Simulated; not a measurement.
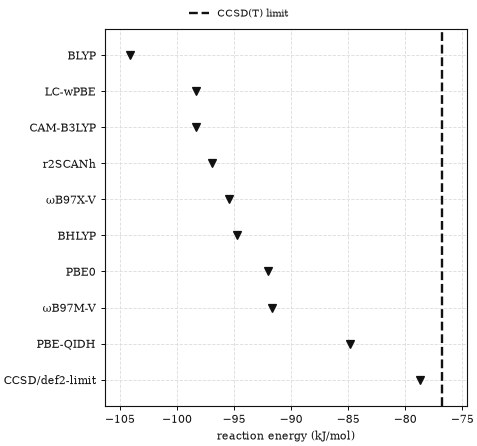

Electronic reaction energy of TiNH₃OCl₂ ([NH2][Ti]([OH])([Cl])[Cl]) + HF (F) → TiHOCl₂F ([OH][Ti]([F])([Cl])[Cl]) + NH₃ (N) (SMILES in brackets) at several levels (functionals in def2-TZVPP unless a basis is named), isolated molecules at PBE0-D4 triple-zeta geometries, minima by their frequencies, no zero-point or thermal terms. The line is frozen-core CCSD(T) at the basis limit (MP2 extrapolated from triple and quadruple zeta, plus CCSD(T) less MP2 in a smaller set). PBE-QIDH holds a correlation term that converges slowly with the basis, so part of the distance to the limit is basis error. No dispersion term is added to BLYP, LC-wPBE, CAM-B3LYP, r2SCANh, BHLYP, PBE0 and PBE-QIDH. The limit lies 6.0 kJ/mol from CCSD(T)/def2-TZVPP, so the line itself is uncertain by a part of that.

Which level comes closest to the line (CCSD(T) limit), and which misses most?

Answer. Closest CCSD/def2-limit (−78.7 kJ/mol), against −76.8 kJ/mol; farthest BLYP (−104.2 kJ/mol).

What range do the values span, the line included?

Answer. From −104.2 kJ/mol (BLYP) to −76.8 kJ/mol (CCSD(T) limit).

Note: no scalar relativity up to krypton; outer-core shells are correlated without core-valence functions, which makes the correlated values less sure.
